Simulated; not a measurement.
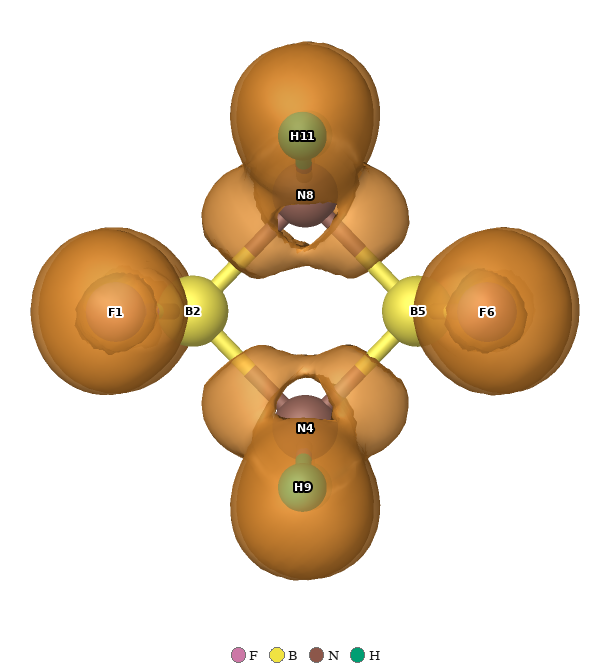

B2F4H4N2 (SMILES F[B-]1(F)[NH2+][B-](F)(F)[NH2+]1). Isosurface of the ELF at 0.75 (orange), seen across its widest extent. Core shells and regions of very low density are left out.

Geometry: PBE0-D4/def2-TZVP.

The calculation used RKS PBE0-D4/def2-TZVPP.

```yaml
atoms:
  - { symbol: F, position_ang: [0.7297, -0.6358, 1.9454] }
  - { symbol: B, position_ang: [0.7509, -0.5882, 0.5842] }
  - { symbol: F, position_ang: [1.7414, -1.3004, -0.0220] }
  - { symbol: N, position_ang: [0.6947, 0.9169, 0.0465] }
  - { symbol: B, position_ang: [-0.7375, 0.5787, -0.5796] }
  - { symbol: F, position_ang: [-1.7295, 1.2921, 0.0226] }
  - { symbol: F, position_ang: [-0.7128, 0.6236, -1.9409] }
  - { symbol: N, position_ang: [-0.6826, -0.9256, -0.0394] }
  - { symbol: H, position_ang: [0.6799, 1.6227, 0.7731] }
  - { symbol: H, position_ang: [1.4080, 1.1471, -0.6351] }
  - { symbol: H, position_ang: [-1.3953, -1.1533, 0.6438] }
  - { symbol: H, position_ang: [-0.6700, -1.6329, -0.7646] }
```

Question: What do the ELF domains correspond to?

Answer: The ELF exceeds this value in four regions on F in which the atom's valence shell and bonds are merged and two joined regions spread over several atoms (H, N), in which their bonds and any lone pairs are merged.

Values along some short contacts:
B–F (1.36 Å): the ELF peaks at about 0.85 between the atoms; a polar covalent bond. B–N (1.60 Å): the ELF peaks at about 0.95 between the atoms (a shared but strongly polarised pair).

The PBE0-D4/def2-TZVPP single point behind this (12 atoms in its input) took 3.7 s of wall time on 4 threads of Arm Neoverse V2. Launch command: `dft run in.yaml --threads 4 --pin off --events-out ev --progress --plain --max-ram 11315MiB`. The host was shared, so the time is rough. The program was a development build.
